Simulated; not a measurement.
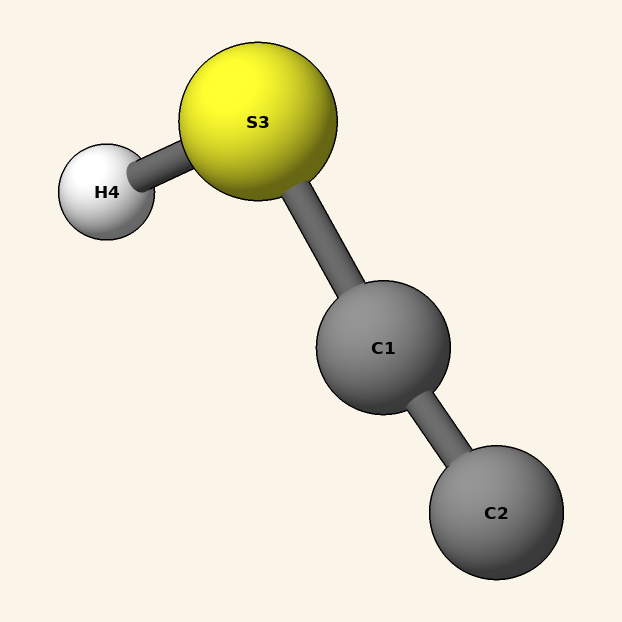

The questions are on Mulliken charges. The species is neutral and a spin doublet. The geometry was computed by an optimisation with PBE0-D4/def2-TZVP. No frequency run is at hand to confirm it as a minimum. Method: UKS PBE0-D4/def2-TZVP.

List the Mulliken charges.

```csv
atom,value (e)
C1,0.00
C2,−0.21
S3,0.03
H4,0.18
```

Mulliken values depend strongly on the basis set and can even reverse the polarity of a bond.

The PBE0-D4/def2-TZVP run behind this (4 atoms in its input) took 19 s (wall time) on 2 threads of Arm Neoverse V1. The host was shared, so the time is rough. The program was a development build.
